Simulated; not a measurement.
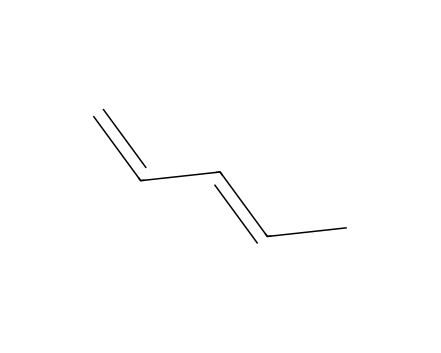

The drawing above gives the connectivity. The geometry was computed by an optimisation with PBE-D4/def2-SVP. No frequency run is at hand to confirm it as a minimum.

Describe the 3D structure.

It has 13 atoms: 5 carbon and 8 hydrogen (C5H8). Its SMILES string is `C=C/C=C/C`. It has no ring. Among its groups: alkene. This geometry has Cs symmetry. Coordination: 4 C trigonal planar; 1 C tetrahedral.

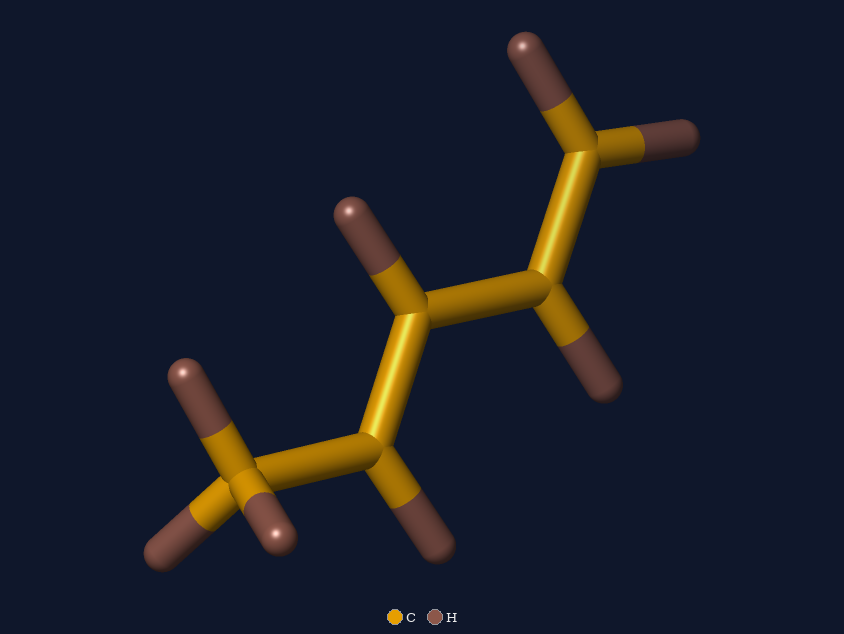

Time and hardware: a run of the calculation behind this (13 atoms in its input) took 8 s of wall time on 4 threads of Arm Neoverse V1. The host was shared, and the program was a development build.
